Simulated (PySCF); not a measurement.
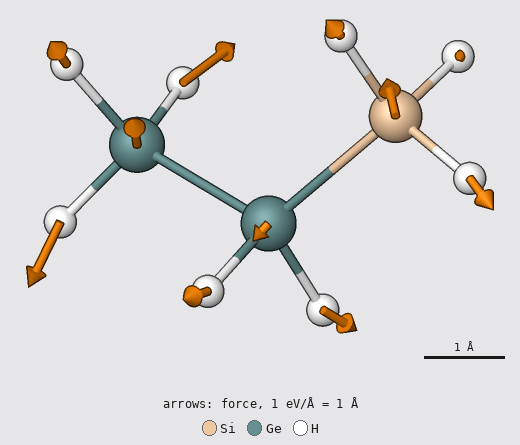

Starting geometry of Ge₂SiH₈ with the computed forces as orange arrows. The picture is a ball-and-stick view, seen from a free direction.

The start comes from GFN2-xTB. Its atoms were then displaced at random by about 0.01 Å.

Level of theory: PBE0-D3(BJ)/def2-SVP geometry optimisation, gas phase (PySCF). 

> Is this structure relaxed? If not, where do the atoms go?

It isn't relaxed: the largest force vector, on an H atom, is 1.18 eV/Å. The final displacements follow the starting forces only in part (cosine between the two patterns 0.34). After 6 geometry steps the energy has fallen by 4.54 kcal/mol. The largest move after the best rigid fit is that of an H atom, 0.24 Å. By element the largest moves are H 0.24 Å, Ge 0.16 Å, Si 0.12 Å. Some distances before and after: Ge–H 1.483 → 1.541 Å, H–Si 1.462 → 1.495 Å, Ge–H 1.514 → 1.543 Å, Ge–Si 2.353 → 2.381 Å. Among the angles between lasting bonds that change: Si–Ge–Ge 120.5° → 110.4°, H–Ge–H 100.2° → 108.0°, H–Ge–H 103.5° → 108.5°.

The PBE0-D3(BJ)/def2-SVP geometry optimisation behind this (11 atoms in its input) took 80 s of wall time on one thread of Arm Neoverse N1, with a peak memory of 0.51 GiB. The host was shared with other jobs, which can slow a run.
